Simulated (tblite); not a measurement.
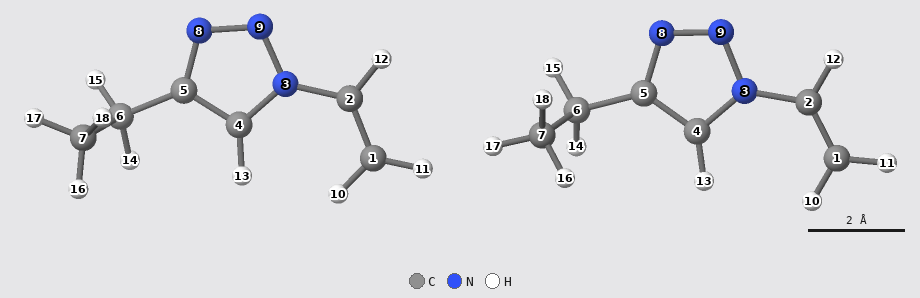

Two geometries of C₆H₉N₃, drawn at one scale. One is the start of a relaxation, the other its converged end. The picture is a ball-and-stick view, seen face on.

All numbers below come from tblite 0.8.0, GFN2-xTB geometry optimisation, gas phase. 

Q: Which one is relaxed?

A: The right one is the relaxed one. The largest move after the best rigid fit is that of H16, 0.68 Å. Largest moves by element: H 0.68 Å, C 0.15 Å, N 0.15 Å. Among the contacts that change: C6–H14 1.132 → 1.093 Å, N8–N9 1.306 → 1.272 Å, C5–N8 1.326 → 1.356 Å, C7–H17 1.117 → 1.087 Å. Bond angles that change, for instance: C2–C1–H10 114.4° → 122.8°, C5–C4–H13 124.1° → 131.9°, H10–C1–H11 123.7° → 116.6°. Groups turn about C6–C7 by about 50°. After 66 geometry steps the energy has fallen by 11.2 kcal/mol. Cost: 0.43 s on 1 thread of Arm Neoverse V1 (shared host).
